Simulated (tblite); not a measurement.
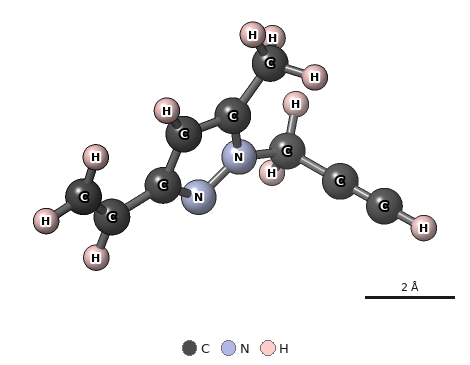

**Figure 1.** The input geometry (ball-and-stick view, seen at a tilt). Bond lengths as drawn: C–C 1.22 to 1.48 Å, C–H 1.07 to 1.13 Å, C–N 1.34 to 1.45 Å and N–N 1.30 Å.

**C₉H₁₀N₂: geometry relaxation**

The run: geometry relaxation of C₉H₁₀N₂, SMILES C#CCn1nc(C=C)cc1C. Method and program: GFN2-xTB geometry optimisation, gas phase (tblite 0.8.0).

Input file:
```
{"job": {"kind": "relax", "xc": "GFN2-xTB", "basis": "xTB"}, "charge": 0, "multiplicity": 1}
C     -3.217300     1.849900     1.384200
C     -2.748000     1.251500     0.426400
C     -2.146900     0.506800    -0.674000
N     -0.721100     0.310200    -0.494700
N      0.283900     1.057400    -0.848100
C      1.440000     0.491000    -0.480700
C      2.812500     0.938200    -0.657600
C      3.807400     0.200000    -0.185000
C      1.113700    -0.691300     0.163900
C     -0.270000    -0.813100     0.164200
C     -1.102500    -1.897500     0.719100
H     -3.662000     2.388000     2.206000
H     -2.665700    -0.455700    -0.848700
H     -2.269900     1.127700    -1.612400
H      3.051600     1.880000    -1.161400
H      3.675500    -0.737700     0.337700
H      4.803400     0.559200    -0.334700
H      1.769500    -1.426300     0.606300
H     -0.503600    -2.736300     1.084400
H     -1.678000    -1.520700     1.599100
H     -1.781400    -2.264300    -0.085000
```

The first line tells a small driver script what to run in tblite; the rest is the geometry in Å.

Launch command:
```bash
OMP_NUM_THREADS=1 python <driver script> task.json out
```

The program's output:
```
step      E/eV     max force
  0    -818.93804    2.831
  1    -819.04635    5.690
  2    -819.10875    3.818
  3    -819.21706    0.903
  4    -819.24215    0.420
  5    -819.26966    0.845
  6    -819.28896    0.409
  7    -819.30125    0.326
  8    -819.32001    0.525
  9    -819.33802    0.630
 10    -819.34990    0.364
 11    -819.35924    0.267
 12    -819.36989    0.382
 13    -819.38362    0.546
 14    -819.39702    0.419
 15    -819.40833    0.214
 16    -819.41880    0.263
 17    -819.42918    0.321
 18    -819.43776    0.248
 19    -819.44384    0.179
 20    -819.44834    0.137
 21    -819.45159    0.175
 22    -819.45435    0.135
 23    -819.45722    0.148
 24    -819.45990    0.128
 25    -819.46201    0.155
 26    -819.46345    0.115
 27    -819.46454    0.080
 28    -819.46549    0.070
 29    -819.46619    0.073
 30    -819.46661    0.052
 31    -819.46692    0.052
 32    -819.46727    0.052
 33    -819.46771    0.070
 34    -819.46814    0.060
 35    -819.46850    0.044
 36    -819.46878    0.040
 37    -819.46903    0.053
 38    -819.46926    0.044
 39    -819.46947    0.043
 40    -819.46969    0.049
 41    -819.46998    0.064
 42    -819.47035    0.077
 43    -819.47076    0.065
 44    -819.47117    0.053
 45    -819.47163    0.072
 46    -819.47217    0.091
 47    -819.47275    0.076
 48    -819.47325    0.039
 49    -819.47365    0.053
 50    -819.47398    0.057
 51    -819.47427    0.048
 52    -819.47451    0.038
 53    -819.47472    0.040
 54    -819.47493    0.039
 55    -819.47517    0.046
 56    -819.47547    0.051
 57    -819.47590    0.060
 58    -819.47658    0.066
 59    -819.47756    0.117
 60    -819.47867    0.126
 61    -819.47960    0.085
 62    -819.48019    0.054
 63    -819.48059    0.049
 64    -819.48089    0.045
 65    -819.48109    0.125
 66    -819.48137    0.051
 67    -819.48161    0.027
 68    -819.48177    0.051
 69    -819.48188    0.046
 70    -819.48199    0.024
 71    -819.48206    0.024
 72    -819.48214    0.024
 73    -819.48222    0.032
 74    -819.48234    0.035
 75    -819.48247    0.024
 76    -819.48256    0.021
 77    -819.48262    0.019
 78    -819.48269    0.023
 79    -819.48277    0.024
 80    -819.48287    0.020
 81    -819.48295    0.017
 82    -819.48302    0.017
 83    -819.48310    0.019
 84    -819.48320    0.025
 85    -819.48331    0.029
 86    -819.48341    0.026
 87    -819.48352    0.025
 88    -819.48365    0.028
 89    -819.48383    0.027
 90    -819.48404    0.031
 91    -819.48425    0.032
 92    -819.48442    0.027
 93    -819.48458    0.027
 94    -819.48472    0.026
 95    -819.48483    0.029
 96    -819.48492    0.025
 97    -819.48499    0.017
 98    -819.48505    0.016
 99    -819.48510    0.015
100    -819.48513    0.016
101    -819.48518    0.018
102    -819.48522    0.018
103    -819.48527    0.014
104    -819.48530    0.013
105    -819.48532    0.010
```

Trajectory as extended XYZ (Å, eV, eV/Å), 5 of the 106 frames kept, from step=0 to step=105:
```
21
Properties=species:S:1:pos:R:3:forces:R:3 step=0 energy=-818.93804
C    -3.2173    1.8499    1.3842    0.6580  -0.9040  -1.4420
C    -2.7480    1.2515    0.4264   -0.9590   1.0210   2.0840
C    -2.1469    0.5068   -0.6740    0.1760   1.3550  -1.2490
N    -0.7211    0.3102   -0.4947   -0.3340  -2.4400   1.3970
N     0.2839    1.0574   -0.8481    0.6990   2.0780  -1.2340
C     1.4400    0.4910   -0.4807   -0.7000   0.2700  -0.1090
C     2.8125    0.9382   -0.6576   -0.5120   0.3060  -0.1460
C     3.8074    0.2000   -0.1850    0.2130   0.1010  -0.0570
C     1.1137   -0.6913    0.1639   -0.6830  -1.6800   0.9030
C    -0.2700   -0.8131    0.1642    1.1680   0.5140  -0.2060
C    -1.1025   -1.8975    0.7191   -0.8250  -0.0620   0.1830
H    -3.6620    2.3880    2.2060    0.4550  -0.5040  -0.8120
H    -2.6657   -0.4557   -0.8487    0.3590   0.3670   0.2490
H    -2.2699    1.1277   -1.6124    0.0320  -0.4230   0.7010
H     3.0516    1.8800   -1.1614   -0.4500  -0.3760   0.1490
H     3.6755   -0.7377    0.3377    0.1220   0.2790  -0.1660
H     4.8034    0.5592   -0.3347    0.3950  -0.1400   0.1120
H     1.7695   -1.4263    0.6063   -0.1580   0.1820  -0.1170
H    -0.5036   -2.7363    1.0844    0.0290   0.2560  -0.2570
H    -1.6780   -1.5207    1.5991    0.0980  -0.2780  -0.7530
H    -1.7814   -2.2643   -0.0850    0.2190   0.0760   0.7710
21
Properties=species:S:1:pos:R:3:forces:R:3 step=26 energy=-819.46345
C    -3.1509    1.8302    1.3427    0.0160  -0.0320  -0.0130
C    -2.6611    1.2921    0.3930   -0.0330  -0.0310   0.1060
C    -2.0403    0.6114   -0.7307   -0.0130   0.0400   0.0170
N    -0.6986    0.1839   -0.4270    0.0160   0.0190  -0.0180
N     0.3181    0.9507   -0.8047    0.0330   0.0040  -0.0210
C     1.4250    0.3417   -0.3944    0.0070  -0.0290   0.0050
C     2.7258    0.9140   -0.6504   -0.0040   0.0280   0.0230
C     3.8737    0.3645   -0.2759    0.0350  -0.0230   0.0100
C     1.0902   -0.8589    0.2699   -0.0700  -0.0280   0.0050
C    -0.2833   -0.9252    0.2351   -0.0350   0.0170  -0.0260
C    -1.2173   -1.9496    0.7651   -0.0340  -0.0460   0.0160
H    -3.5930    2.3113    2.1632    0.0050   0.0160   0.0010
H    -2.6632   -0.2438   -1.0180    0.0740  -0.0110  -0.0340
H    -1.9585    1.3141   -1.5657   -0.0310  -0.0220  -0.0410
H     2.7045    1.8582   -1.1757   -0.0040   0.0080  -0.0270
H     3.9083   -0.5719    0.2543    0.0120  -0.0130   0.0010
H     4.8221    0.8278   -0.4842    0.0030   0.0220  -0.0120
H     1.7515   -1.5796    0.7046    0.0170   0.0210   0.0100
H    -0.6486   -2.7803    1.1727    0.0180  -0.0010   0.0390
H    -1.8460   -1.5349    1.5539   -0.0030   0.0250  -0.0200
H    -1.8676   -2.3386   -0.0192   -0.0090   0.0360  -0.0230
21
Properties=species:S:1:pos:R:3:forces:R:3 step=52 energy=-819.47451
C    -3.1298    1.7349    1.3837    0.0080  -0.0080  -0.0070
C    -2.6518    1.2292    0.4106   -0.0180  -0.0040   0.0160
C    -2.0286    0.6030   -0.7441   -0.0100   0.0100  -0.0070
N    -0.6815    0.1863   -0.4544    0.0050   0.0180  -0.0110
N     0.3447    0.9348   -0.8369    0.0010   0.0310  -0.0070
C     1.4410    0.3245   -0.3984   -0.0100   0.0050  -0.0120
C     2.7408    0.9008   -0.6560   -0.0140  -0.0080  -0.0120
C     3.9009    0.3729   -0.2863    0.0000  -0.0020   0.0050
C     1.0859   -0.8588    0.2883   -0.0040   0.0080   0.0120
C    -0.2875   -0.9113    0.2384    0.0000   0.0120  -0.0170
C    -1.2665   -1.8943    0.7664   -0.0060  -0.0140   0.0080
H    -3.5622    2.1940    2.2222    0.0010  -0.0100   0.0030
H    -2.6248   -0.2610   -1.0586   -0.0100  -0.0080  -0.0150
H    -1.9763    1.3255   -1.5636    0.0210   0.0240  -0.0030
H     2.7043    1.8377   -1.1956    0.0070  -0.0110   0.0020
H     3.9623   -0.5582    0.2514   -0.0070   0.0000  -0.0010
H     4.8352    0.8583   -0.5099    0.0060  -0.0080   0.0050
H     1.7423   -1.5648    0.7524    0.0040  -0.0160   0.0100
H    -0.7481   -2.7089    1.2624    0.0320  -0.0010   0.0200
H    -1.9399   -1.4172    1.4788   -0.0060   0.0030   0.0130
H    -1.8693   -2.3105   -0.0418    0.0000  -0.0200  -0.0020
21
Properties=species:S:1:pos:R:3:forces:R:3 step=79 energy=-819.48277
C    -3.1305    1.5943    1.4274   -0.0050  -0.0060  -0.0150
C    -2.6644    1.1678    0.4112   -0.0170   0.0130   0.0100
C    -2.0250    0.6384   -0.7826    0.0050   0.0060   0.0120
N    -0.6816    0.2065   -0.4940    0.0030  -0.0040  -0.0100
N     0.3523    0.9363   -0.8946    0.0000   0.0160   0.0110
C     1.4416    0.3322   -0.4306   -0.0010   0.0060   0.0010
C     2.7521    0.8822   -0.6895    0.0030  -0.0090  -0.0100
C     3.8945    0.3414   -0.2845    0.0000  -0.0020  -0.0030
C     1.0744   -0.8244    0.2932    0.0020  -0.0030   0.0030
C    -0.2984   -0.8703    0.2364    0.0000   0.0070   0.0020
C    -1.2721   -1.8397    0.7992   -0.0020  -0.0020   0.0000
H    -3.5609    1.9828    2.3020   -0.0030  -0.0120  -0.0070
H    -2.6137   -0.1968   -1.1814    0.0070   0.0040   0.0080
H    -1.9506    1.4265   -1.5376   -0.0010   0.0010  -0.0030
H     2.7425    1.8036   -1.2557    0.0020  -0.0080  -0.0090
H     3.9238   -0.5740    0.2817    0.0000  -0.0090   0.0010
H     4.8450    0.7950   -0.5057    0.0040   0.0130   0.0010
H     1.7208   -1.5197    0.7868    0.0090  -0.0090   0.0020
H    -0.7488   -2.5697    1.4100    0.0010  -0.0080   0.0010
H    -2.0115   -1.3275    1.4147   -0.0050   0.0050   0.0040
H    -1.7985   -2.3680    0.0027   -0.0010   0.0000   0.0010
21
Properties=species:S:1:pos:R:3:forces:R:3 step=105 energy=-819.48532
C    -3.2215    1.5297    1.4277   -0.0050  -0.0020   0.0050
C    -2.6915    1.1511    0.4242   -0.0070   0.0040   0.0000
C    -2.0072    0.6741   -0.7661   -0.0010   0.0000   0.0030
N    -0.6677    0.2378   -0.4676   -0.0010   0.0000   0.0010
N     0.3718    0.9504   -0.8845   -0.0010   0.0010  -0.0010
C     1.4584    0.3271   -0.4394   -0.0020   0.0040   0.0070
C     2.7734    0.8520   -0.7265   -0.0010  -0.0030  -0.0040
C     3.9135    0.3237   -0.2991   -0.0020  -0.0010  -0.0060
C     1.0833   -0.8237    0.2896    0.0000  -0.0050   0.0010
C    -0.2911   -0.8478    0.2533    0.0000  -0.0010  -0.0050
C    -1.2706   -1.8101    0.8190    0.0010   0.0020   0.0010
H    -3.7016    1.8738    2.2948    0.0030  -0.0020  -0.0010
H    -2.5801   -0.1489   -1.2112   -0.0010  -0.0060  -0.0070
H    -1.9201    1.4899   -1.4897    0.0040   0.0020  -0.0050
H     2.7704    1.7452   -1.3363   -0.0030   0.0030   0.0030
H     3.9399   -0.5634    0.3109    0.0000  -0.0010   0.0000
H     4.8648    0.7629   -0.5451    0.0050  -0.0030   0.0020
H     1.7258   -1.5334    0.7680    0.0060   0.0000   0.0050
H    -0.7544   -2.5276    1.4506    0.0020  -0.0070  -0.0040
H    -2.0224   -1.2913    1.4131    0.0010   0.0090   0.0030
H    -1.7819   -2.3546    0.0233    0.0010   0.0030   0.0010
```

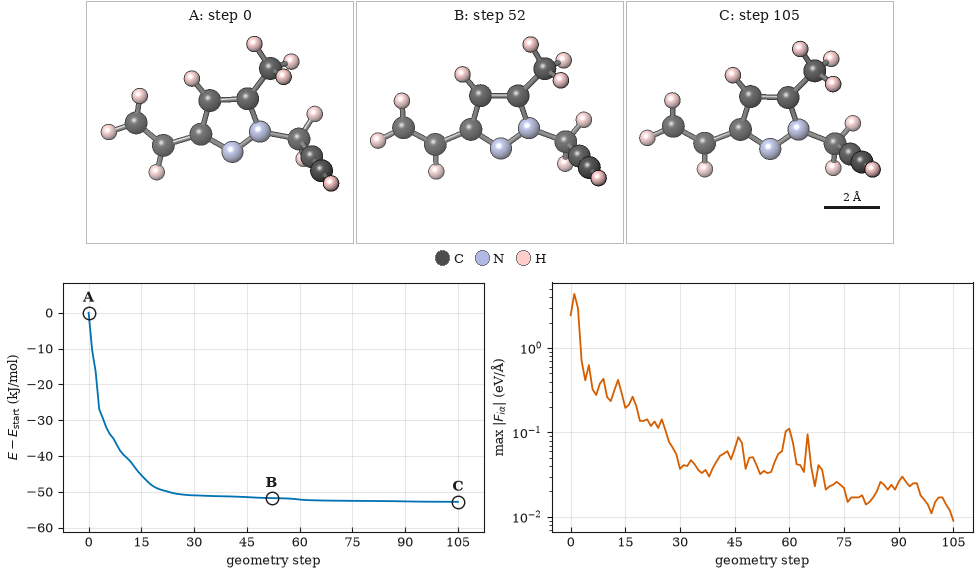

**Figure 2.** Frames of the relaxation (ball-and-stick view, seen at a tilt) above the curves, on which the letters mark them (steps are counted from 0).

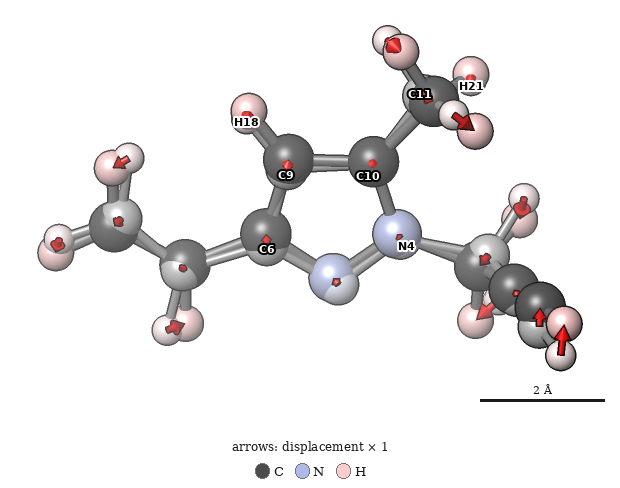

**Figure 3.** Start (faint) and end (solid) with the displacements as red arrows, at true length (ball-and-stick view, seen at a tilt). The two geometries are laid on each other by the best rigid fit. Over 105 geometry steps the energy falls by 52.8 kJ/mol. The largest force component goes from 2.4 to 0.009 eV/Å. The largest moves after the best rigid fit, 0.52 Å, are those of H12 and H14. By element the largest moves are H 0.52 Å, C 0.32 Å, N 0.15 Å. Distances before and after: C3–H14 1.132 → 1.094 Å, C1–H12 1.078 → 1.049 Å, C6–C9 1.386 → 1.413 Å, C11–H20 1.117 → 1.090 Å. Among the angles that change: C3–N4–N5 130.4° → 120.0°, N5–C6–C7 130.7° → 120.5°, C3–N4–C10 119.4° → 127.7°. (Atoms are counted from 1 in the order of the input.)

Results in brief:

```json
{"quantity": "outcome", "value": "converged"}
{"quantity": "total energy", "value": "−819.4853 eV"}
{"quantity": "hardware", "value": "1 CPU thread, shared host"}
{"quantity": "peak memory", "value": "0.18 GiB"}
```
